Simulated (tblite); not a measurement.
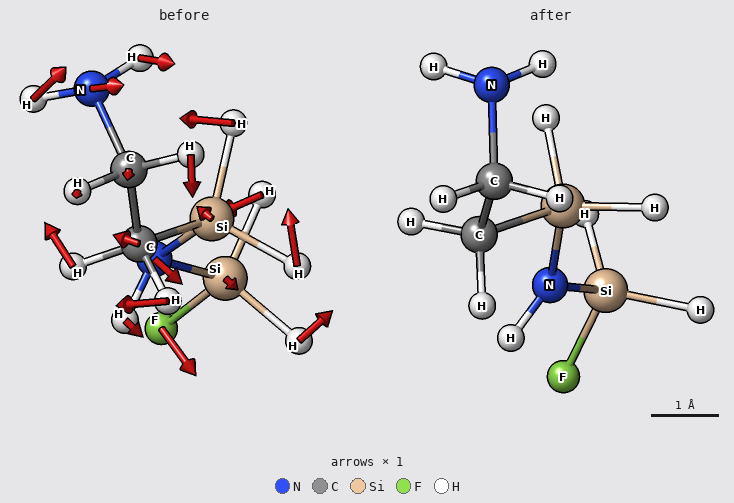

The structure of C2H11FN2Si2 before (left) and after (right) a relaxation, at one scale. The red arrows give the displacements, at their true length.

The picture is a ball-and-stick view, seen from a free direction.

The calculation used tblite, GFN2-xTB geometry optimisation, gas phase. 

Summarise the run.

Answer. The atom that moves furthest after the best rigid fit is an H atom (1.03 Å). By element the largest moves are H 1.03 Å, F 0.98 Å, N 0.72 Å, C 0.48 Å, Si 0.34 Å. Some distances before and after: F–Si 1.703 → 1.609 Å, N–Si 1.798 → 1.730 Å, C–Si 1.836 → 1.898 Å, H–N 1.050 → 1.007 Å. Bond angles that change, for instance: Si–N–Si 113.7° → 127.6°, Si–N–H 106.3° → 117.0°, Si–N–H 108.1° → 115.1°. Among other motions, groups turn about C–Si by about 60°. The energy falls by 0.680 eV in 175 geometry steps. The run took 2.3 s on 1 thread of Arm Neoverse N1, on a shared host.
